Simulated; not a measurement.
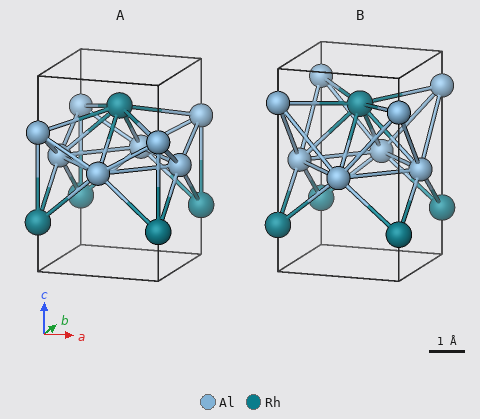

Two geometries of crystalline Al₃Rh₂ (a generated structure, set up in P4mm) (coarse preliminary run), drawn at one scale. One is the start of a relaxation, the other its converged end. The picture is a ball-and-stick view of the cell of the calculation, seen slightly off an axis.

The calculation used DFT PBE, scalar-relativistic, plane waves, PAW. Set-up: plane-wave cutoff 420 eV; k-point mesh 6 × 6 × 4; occupations gaussian; smearing width 0.1 eV; no spin polarisation; cell and atoms relaxed; force threshold 0.04 eV/Å; at most 70 steps.

### Which of the two is the end point?

Structure B is the relaxed one. An Al atom moves most relative to the cell: 0.74 Å along +c. By element the largest moves are Al 0.74 Å, Rh 0.13 Å. The volume changes by +4.9 %, with a = b 3.725 → 3.746 Å (+0.6 %), c 5.862 → 6.077 Å (+3.7 %). Among the contacts that change: Al–Rh 2.682 → 3.654 Å, Al–Rh 3.180 → 2.423 Å, Al–Al 2.155 → 2.818 Å, Al–Rh 2.482 → 2.615 Å. New near contacts form: Al–Rh (3.18 → 2.42 Å). Among the angles between lasting bonds that change: Al–Rh–Al 98.7° → 100.8°. The space group stays P4mm (No. 99). Over 8 accepted moves (9 points after the start) the energy falls by 867 meV per atom. Largest force component: 9.7 eV/Å at the start, 0.0015 eV/Å at the end. Pressure: 21.40 GPa at the start and 0.02 GPa at the end. At 1 point the geometry stayed and the basis and grid were re-selected for the new cell (energy shift of 0.4 meV per atom at most each time).

Timing: the PBE cell relaxation behind this (5 atoms in its input) took 72 s (wall time) on one thread of AMD EPYC 7R43 (Zen 3), with a peak memory of 0.4 GiB. The command was `dft run input.yaml --threads 1 --pin off --max-ram 2560MiB --backend cpu --events-out ev --progress --plain --runs-dir out`. The host was shared with other jobs. The program was a development build.
